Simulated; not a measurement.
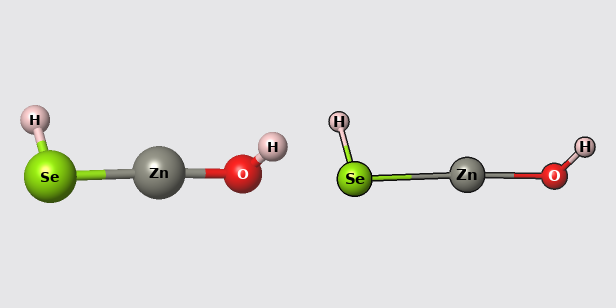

Both panels show the same species.

The computed structure is the end point of a PBE0-D4/def2-TZVP optimisation.

What does the picture show?

It has 5 atoms: 2 hydrogen, 1 oxygen, 1 selenium and 1 zinc (H₂OSeZn). Coordination: 1 Zn linear; 1 O bent; 1 Se bent.

Time and hardware: a run of the PBE0-D4/def2-TZVP relaxation behind this took 9.5 s of wall time on 4 threads of Arm Neoverse V2. Shared host; development build.
